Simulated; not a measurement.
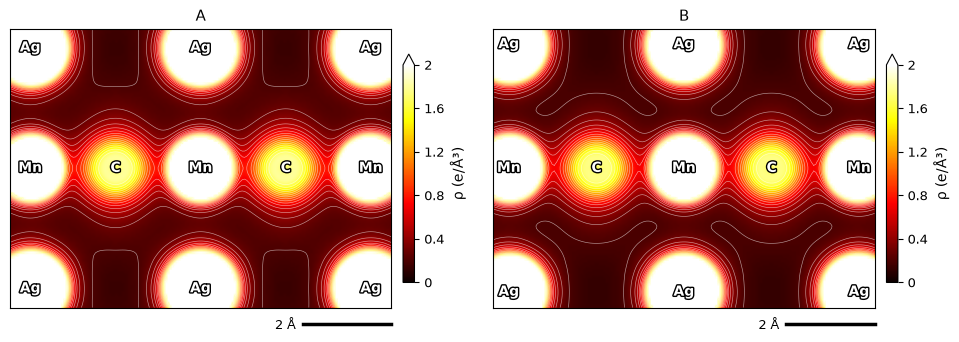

Mn3AgC. The valence electron density of two cells that differ in size, on the (011̄) plane of each (indices in the axes of the calculation cell), at one length scale and on one colour scale; one has 11.4 and the other 12.4 Å³ an atom.

The calculation used DFT PBE, scalar-relativistic, plane waves, PAW.

In a PAW calculation such maps are meaningful between the atoms, not at the nuclei.

> Which panel shows the smaller cell, and what does the compression change?

Panel A is the smaller cell, by 8 % in volume. From the larger cell to the smaller, the shortest Mn–Ag contact goes from 2.80 to 2.72 Å, and the density at its midpoint from 0.24 to 0.28 e/Å³; Mn–C goes from 1.98 to 1.92 Å, and the density at its midpoint from 0.71 to 0.8 e/Å³; the pressure goes from 0.0 to 17 GPa; the largest moment (Mn) goes from 2.5 to 2.3 μB.

Cost: of two timed runs behind this (PBE single point; inputs of 5 atoms), the shorter took 30 s of wall time and the longer 37 s, on one thread of Arm Neoverse V1. The hosts were shared, so the times are rough. The program was a development build.
